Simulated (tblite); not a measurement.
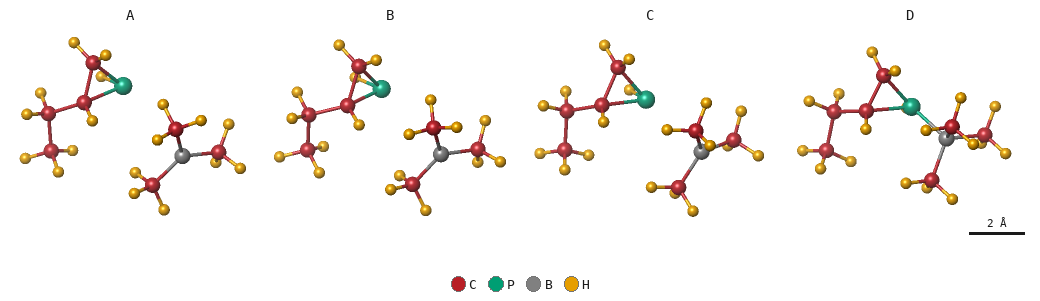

4 geometries from one relaxation of C7H18BP, in shuffled order. Style: ball-and-stick. Shown at a tilt.

The calculation used GFN2-xTB geometry optimisation, gas phase (tblite). 

Q: Put them in the order of the run, from the start to the converged end.

A: D, C, B, A. They are steps 0, 80, 169, 266, at +20.9 kcal/mol, +1.19 kcal/mol, +0.61 kcal/mol relative to the last. After 266 geometry steps the energy has fallen by 20.9 kcal/mol. The largest move after the best rigid fit is that of an H atom, 1.47 Å. Largest moves by element: H 1.47 Å, B 0.94 Å, P 0.91 Å, C 0.86 Å. Near-neighbour distances that change, for instance: B–P 1.910 → 3.703 Å, C–C 1.448 → 1.500 Å, C–H 1.128 → 1.083 Å, B–C 1.618 → 1.577 Å. Bonds break: B–P (1.91 → 3.70 Å). Among the angles between lasting bonds that change: C–P–H 119.7° → 94.1°, C–P–H 109.0° → 94.3°, C–B–C 109.7° → 120.8°. The run took 2.7 s on 1 thread of Arm Neoverse V1, on a shared host.
